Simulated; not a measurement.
**Al2Si3N: from a guess to a relaxed structure**

Where does this trial cell of Al2Si3N go when cell and atoms are let free?

Program: an electronic-structure code. Level of theory: DFT PBE, scalar-relativistic, plane waves, PAW. These are calculated values, not measurements.

### Step 1. The starting structure

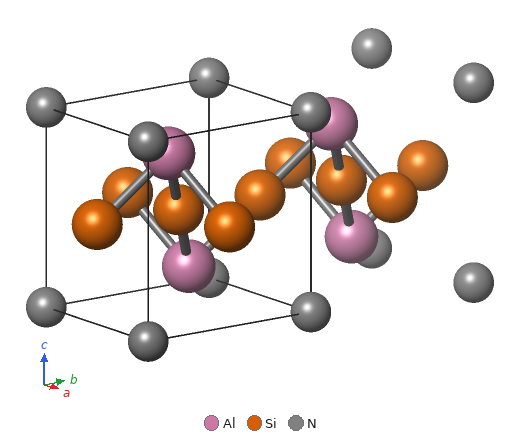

The starting structure, seen slightly off an axis (aluminium pink, silicon orange, nitrogen grey). 1×2×1 cells are drawn. Atoms on the faces are drawn again on the opposite ones.

Coordinates:

```cif
data_structure
_symmetry_space_group_name_H-M 'P 1'
_symmetry_Int_Tables_number 1
_cell_length_a 5.3235
_cell_length_b 5.3235
_cell_length_c 4.0223
_cell_angle_alpha 90.000
_cell_angle_beta 90.000
_cell_angle_gamma 120.000
_cell_volume 98.72
loop_
_atom_site_label
_atom_site_type_symbol
_atom_site_fract_x
_atom_site_fract_y
_atom_site_fract_z
_atom_site_occupancy
Al1 Al 0.33333 0.66667 0.16452 1
Al2 Al 0.66667 0.33333 0.83548 1
Si1 Si 0.50000 0.00000 0.50000 1
Si2 Si 0.00000 0.50000 0.50000 1
Si3 Si 0.50000 0.50000 0.50000 1
N1 N 0.00000 0.00000 0.00000 1
```

The cell is invented: random cell by space group and Wyckoff sites (P-3m1, No. 164). Lengths come from tabulated atomic sizes and are only a guess.

### Step 2. Probe: one point on a coarse mesh

The input, input.yaml:

```yaml
crystal:
  lattice:
    - [5.32352237, 0.0, 0.0]
    - [-2.66176118, 4.61030561, 0.0]
    - [0.0, 0.0, 4.02234765]
  atoms:
    - { symbol: Al, position: [0.33333333, 0.66666667, 0.16452315] }
    - { symbol: Al, position: [0.66666667, 0.33333333, 0.83547685] }
    - { symbol: Si, position: [0.5, 0.0, 0.5] }
    - { symbol: Si, position: [0.0, 0.5, 0.5] }
    - { symbol: Si, position: [0.5, 0.5, 0.5] }
    - { symbol: "N", position: [0.0, 0.0, 0.0] }
basis:
  ecutwfc: 420
kpoints:
  mp_grid: { grid: [6, 6, 4] }
hamiltonian:
  xc: pbe
scf:
  occupations: { method: gaussian, width: 0.1 }
  lower_state_search: "off"
output:
  forces: true
  stress: true
  eigenvalues: true
```

On the command line:

```
dft run input.yaml --threads 1 --pin off --max-ram 2560MiB --backend cpu --events-out ev --progress --plain --runs-dir out
```

Standard output (excerpt; [...] marks lines left out):

```text
Warning: RAYON_NUM_THREADS=1 ignored (pool sized by the plan → 1); use --threads N
[...]
Pseudopotentials: kind: paw
Pseudopotential: Al, paw, valence charge 3, recommended cutoff 420 eV (normal), Al.paw
Pseudopotential: Si, paw, valence charge 4, recommended cutoff 420 eV (normal), Si.paw
Pseudopotential: N, paw, valence charge 5, recommended cutoff 420 eV (normal), N.paw
Functional definition: PBE
[...]
Crystal: 6 atoms, lattice volume = 98.721 Å³
Basis set: ecut = 420 eV, 1903 PW (Γ), exchange–correlation on 72×72×54 points (8 copies of the dense FFT grid, shifted against one another)
Bands: 18, of which v1, the nominal top of the filled ones, is band 12 counted from 1 (11 counted from 0)
Symmetry: 12 space group operations
[...]
--- Forces (eV/Å), atoms counted from 1 ---
  atom   1  Al    -0.00000000    -0.00000000   -11.91148423
  atom   2  Al     0.00000000     0.00000000    11.91148423
  atom   3  Si    -0.00000000     0.00000000    -0.00000000
  atom   4  Si    -0.00000000    -0.00000000     0.00000000
  atom   5  Si    -0.00000000     0.00000000    -0.00000000
  atom   6  N      0.00000000     0.00000000     0.00000000
[...]
--- Stress (GPa, compression-positive) ---
       21.813276       0.000000       0.000000
        0.000000      21.813276      -0.000000
        0.000000      -0.000000      42.900712
  P = ⅓ Tr σ = 28.8424 GPa (288.424 kbar)
--- Band table (eV; the first three rows and the last of 24) ---
  k-point 0: bands = ["-6.5167", "-4.6588", "-1.4076", "-0.0321", "-0.0321", "2.5840", "2.5840", "3.3768", "5.1123", "6.5475", "6.5475", "6.7094", "7.6796", "7.6796", "9.4672", "9.6169", "10.1370", "11.0238"]
[...]
```

It took 3 s on 1 thread of Arm Neoverse V1, shared host; peak memory 0.33 GiB.

The probe gives pressure 28.8 GPa, largest force 11.91 eV/Å, gap on this mesh none (metal). A guess like this is first relaxed loosely on the coarse mesh.

### Step 3. Spin check on a coarse mesh

Edit input.yaml of step 2 so:

```diff
@@ -11,3 +11,3 @@
     - { symbol: Si, position: [0.5, 0.5, 0.5] }
-    - { symbol: "N", position: [0.0, 0.0, 0.0] }
+    - { symbol: "N", position: [0.0, 0.0, 0.0], spin: 1.0 }
 basis:
@@ -25 +25,4 @@
   eigenvalues: true
+  populations: true
+magnetization:
+  spin_polarized: true
```

On the command line:

```
dft run input.yaml --threads 1 --pin off --max-ram 2560MiB --backend cpu --events-out ev --progress --plain --runs-dir out
```

Standard output (excerpt; [...] marks lines left out):

```text
[...]
SCF converged after 13 iterations
Magnetization: 2.1720 μB (12.5860 up, 10.4140 down)
Absolute magnetization: 2.2737 μB (∫|ρ↑−ρ↓|, with the PAW one-centre terms)
Spin contamination: 0.1927 ħ² per cell (⟨S²⟩ above its minimum at these occupations)
[...]
--- Löwdin populations: 6 sites ---
  site symbol       q [e]    m [muB]
     0     Al      2.7119    -0.0039
     1     Al      2.7119    -0.0039
     2     Si      3.9343     0.0114
     3     Si      3.9343     0.0114
     4     Si      3.9343     0.0114
     5      N      5.3634     2.1470
  spilling = 0.017825 (of n_electrons = 23.000000)
```

Run time: 10 s. Hardware: 1 thread of Arm Neoverse V1, shared host; peak memory 0.38 GiB.

Site by site:

```
atom  moment in the atom's sphere (μB)  Löwdin electrons
 Al1                              0.01              2.71
 Al2                              0.01              2.71
 Si3                              0.01              3.93
 Si4                              0.01              3.93
 Si5                              0.01              3.93
  N6                              1.99              5.36
```

The Löwdin counts miss 0.41 of the 23 electrons, which the atomic orbitals do not span, so they are no charges.

The same cell is solved with trial moments on N. The largest site moment that stays is 1.99 μB and the cell's total 2.17 μB. The workflow keeps spin only above 0.25 μB on a site, so spin is kept from here on.

(Part 1 of 4 ends here.)
